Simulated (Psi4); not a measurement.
# VF5 (SMILES [F][V]([F])([F])([F])[F]) at wB97X-V/6-31G(d) (spherical functions)

Aim: the energy change on altering one bond length of VF5 at wB97X-V/6-31G* (spherical functions), from 2 runs. 

The calculation is run with Psi4 1.11.

5 further runs of the same task are left out: 4 that didn't finish, 1 set aside as unsound or not needed.

**1. Starting point**

VF5: 6 atoms, total charge 0, spin state singlet. As SMILES, `[F][V]([F])([F])([F])[F]`. Geometry: relaxed at PBE0-D4/def2-TZVP.

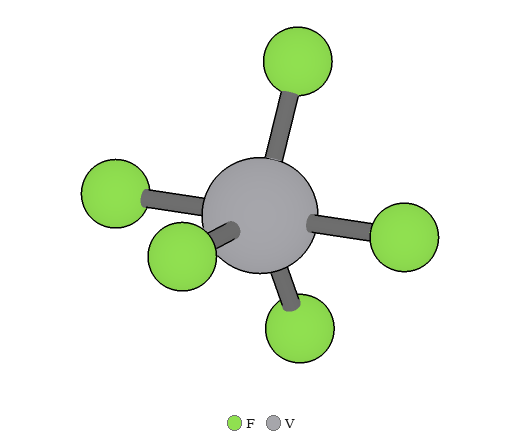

Viewed from a chosen angle; fluorine green, vanadium grey.

**2. A single-point energy at wB97X-V/6-31G(d) (spherical functions)**

input.json reads:

```json
{
  "schema_name": "qcschema_input",
  "schema_version": 1,
  "molecule": {
    "schema_name": "qcschema_molecule",
    "schema_version": 2,
    "symbols": ["F", "V", "F", "F", "F", "F"],
    "geometry": [-1.23036289, -2.35973881, 1.91262961, -1.89e-05, 3.779e-05, 1.89e-05, 2.89398328, -1.3627193, 0.180809, -2.02389668, -0.83966201, -2.33747783, 1.23066524, 2.3590585, -1.91329101, -0.87035116, 2.20302382, 2.15729245],
    "molecular_charge": 0,
    "molecular_multiplicity": 1,
    "fix_symmetry": "c1"
  },
  "driver": "energy",
  "model": {
    "method": "wb97x-v",
    "basis": "6-31G*"
  },
  "keywords": {
    "reference": "rks",
    "puream": true,
    "e_convergence": 1e-09,
    "d_convergence": 1e-08,
    "scf_type": "pk",
    "dft_radial_points": 99,
    "dft_spherical_points": 590
  }
}
```

On the command line:

```sh
psi4 --qcschema input.json -n 1 --memory 2200MB
```

stdout (excerpt; [...] marks lines left out):

```text
[...]
  Running in c1 symmetry.
[...]
  Nuclear repulsion =  482.341107184706630
[...]
  Multiplicity = 1
[...]
  Nalpha       = 34
  Nbeta        = 34
[...]
    Number of basis functions: 104
[...]
   @RKS iter   1: -1442.44062179800289   -1.48062e+00   1.12491e-02 DIIS/ADIIS
[...]
   @RKS iter  14: -1442.99033965702733   -5.45697e-12   3.33249e-09 DIIS
[...]
    Orbital Energies [Eh]
    ---------------------
    Doubly Occupied:
       1A   -197.123093     2A    -24.831813     3A    -24.831762
       4A    -24.831748     5A    -24.796965     6A    -24.796961
       7A    -22.679797     8A    -19.176713     9A    -19.176369
      10A    -19.176368    11A     -3.014497    12A     -2.039063
      13A     -2.039061    14A     -2.035521    15A     -1.348714
      16A     -1.330763    17A     -1.330726    18A     -1.316410
      19A     -1.291294    20A     -0.664924    21A     -0.658754
      22A     -0.658738    23A     -0.647976    24A     -0.647967
      25A     -0.616976    26A     -0.590884    27A     -0.590733
      28A     -0.590727    29A     -0.569805    30A     -0.537008
      31A     -0.537008    32A     -0.534553    33A     -0.526138
      34A     -0.526099
[...]
  @RKS Final Energy: -1442.99033965702733
   => Energetics <=
    Nuclear Repulsion Energy =            482.3411071847066296
    One-Electron Energy =               -2949.3543028014601077
    Two-Electron Energy =                1096.2568198355147615
    DFT Exchange-Correlation Energy =     -72.5127258196600195
    Empirical Dispersion Energy =           0.0000000000000000
    VV10 Nonlocal Energy =                  0.2787619438713071
    Total Energy =                      -1442.9903396570273344
[...]
 Multipole Moments:
 ------------------------------------------------------------------------------------
     Multipole            Electronic (a.u.)      Nuclear  (a.u.)        Total (a.u.)
 ------------------------------------------------------------------------------------
 L = 1.  Multiply by 2.5417464519 to convert [e a0] to [Debye]
 Dipole X            :         -0.0000983            0.0000195           -0.0000788
 Dipole Y            :          0.0002368           -0.0000335            0.0002034
 Dipole Z            :          0.0001876           -0.0000195            0.0001681
 Magnitude           :                                                    0.0002754
[...]
```

The result, in JSON:

```text
{
 "driver": "energy",
 "model": {
  "method": "wb97x-v",
  "basis": "6-31G*"
 },
 "success": true,
 "return_result": -1442.9903396570273,
 "properties": {
  "calcinfo_nbasis": 104,
  "calcinfo_nmo": 104,
  "calcinfo_nalpha": 34,
  "calcinfo_nbeta": 34,
  "calcinfo_natom": 6,
  "nuclear_repulsion_energy": 482.34110718470663,
  "return_energy": -1442.9903396570273,
  "scf_one_electron_energy": -2949.35430280146,
  "scf_two_electron_energy": 1096.2568198355148,
  "scf_vv10_energy": 0.2787619438713071,
  "scf_xc_energy": -72.51272581966002,
  "scf_dipole_moment": [-7.878182772946829e-05, 0.0002033617542819277, 0.00016811176983067],
  "scf_total_energy": -1442.9903396570273,
  "scf_iterations": 14
 }
}
```

It took 2.1 min on 1 thread of AMD EPYC 7R43 (Zen 3), shared host; peak memory 0.97 GiB.

**3. The distorted shape**

f5v.dat reads:

```
memory 2200 MB

molecule m {
  0 1
  F     -2.09862023    -1.95088522     1.85838880
  V     -0.86827624     0.40889138    -0.05422191
  F      2.89398328    -1.36271930     0.18080900
  F     -2.89215402    -0.43080842    -2.39171864
  F      0.36240790     2.76791209    -1.96753182
  F     -1.73860851     2.61187740     2.10305164
  units au
  symmetry c1
  no_reorient
  no_com
}

set globals {
  reference            rks
  puream               true
  e_convergence        1e-09
  d_convergence        1e-08
  scf_type             pk
  dft_radial_points    99
  dft_spherical_points 590
}

E, wfn = energy("wb97x-v/6-31G*", return_wfn=True)
```

On the command line:

```sh
psi4 f5v.dat f5v.out -n 1
```

f5v.out (excerpt; [...] marks lines left out):

```text
[...]
  Running in c1 symmetry.
[...]
  Nuclear repulsion =  458.770774479374779
[...]
  Multiplicity = 1
[...]
  Nalpha       = 34
  Nbeta        = 34
[...]
    Number of basis functions: 104
[...]
   @RKS iter   1: -1442.22507866016872   -1.46435e+00   1.19037e-02 ADIIS/DIIS
[...]
   @RKS iter  19: -1442.91355336391689   -9.09495e-13   3.92687e-09 DIIS
[...]
    Orbital Energies [Eh]
    ---------------------
    Doubly Occupied:
       1A   -197.158233     2A    -24.861034     3A    -24.860986
       4A    -24.827633     5A    -24.827627     6A    -24.736870
       7A    -22.709371     8A    -19.207128     9A    -19.206942
      10A    -19.205912    11A     -3.038023    12A     -2.064878
      13A     -2.060525    14A     -2.049958    15A     -1.368614
      16A     -1.356311    17A     -1.342375    18A     -1.316958
      19A     -1.215889    20A     -0.688452    21A     -0.672480
      22A     -0.668043    23A     -0.659816    24A     -0.647567
      25A     -0.626086    26A     -0.604254    27A     -0.588163
      28A     -0.567899    29A     -0.565964    30A     -0.557573
      31A     -0.551356    32A     -0.496214    33A     -0.469770
      34A     -0.465478
[...]
  @RKS Final Energy: -1442.91355336391689
   => Energetics <=
    Nuclear Repulsion Energy =            458.7707744793747793
    One-Electron Energy =               -2901.7656393520305755
    Two-Electron Energy =                1072.2130550365768613
    DFT Exchange-Correlation Energy =     -72.4123018057862140
    Empirical Dispersion Energy =           0.0000000000000000
    VV10 Nonlocal Energy =                  0.2805582779484326
    Total Energy =                      -1442.9135533639168898
[...]
 Multipole Moments:
 ------------------------------------------------------------------------------------
     Multipole            Electronic (a.u.)      Nuclear  (a.u.)        Total (a.u.)
 ------------------------------------------------------------------------------------
 L = 1.  Multiply by 2.5417464519 to convert [e a0] to [Debye]
 Dipole X            :         50.4282712          -51.2272777           -0.7990065
 Dipole Y            :        -23.7464970           24.1228907            0.3763937
 Dipole Z            :          3.1503542           -3.2001131           -0.0497589
 Magnitude           :                                                    0.8846240
[...]
```

Run time: 3.5 min. Hardware: 1 thread of AMD EPYC 7R43 (Zen 3), shared host; peak memory 0.95 GiB.

**4. Outcome**

Level: wB97X-V/6-31G* (spherical functions).

| quantity | value |
| --- | --- |
| first shape: total energy | -1442.99034 Eh |
| first shape: dipole moment | 0.00 D |
| first shape: HOMO energy | -14.32 eV |
| first shape: LUMO energy | -3.08 eV |
| first shape: HOMO–LUMO gap | 11.24 eV |
| distorted shape: total energy | -1442.91355 Eh |
| distorted shape: dipole moment | 2.25 D |
| distorted shape: HOMO energy | -12.67 eV |
| distorted shape: LUMO energy | -3.96 eV |
| distorted shape: HOMO–LUMO gap | 8.71 eV |
| energy change with the V2–F3 bond stretched from 1.695 to 2.204 Å | 2.089 eV |

What this shows: With the V2–F3 bond stretched from 1.695 to 2.204 Å the energy rises by 2.09 eV (202 kJ/mol). The first shape isn't relaxed at this level, so the change isn't measured from a minimum.
